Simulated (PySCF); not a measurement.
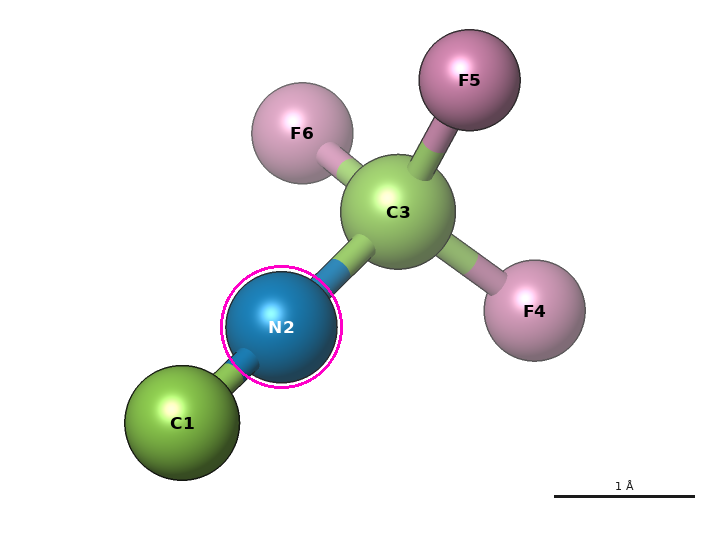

Orthographic view. Atoms fade into the background with distance from the viewer. The computed structure is the end point of a PBE0-D3(BJ)/def2-SVP optimisation. No frequency run is at hand to confirm it as a minimum.

Question: Which atoms are bonded to the circled atom?

Answer: The circled atom is N2; it is bonded to C1, C3.

Question: Which atom is farthest from the viewer?

Answer: F6, 1.2 Å behind the mean position.

Question: Which atom is nearest the viewer?

Answer: C1, 1.2 Å in front of the mean position.

The PBE0-D3(BJ)/def2-SVP geometry optimisation behind this (6 atoms in its input) needed 8.7 s (wall time) on one thread of Arm Neoverse V2, with a peak memory of 0.36 GiB. The host was shared, so the time is rough.
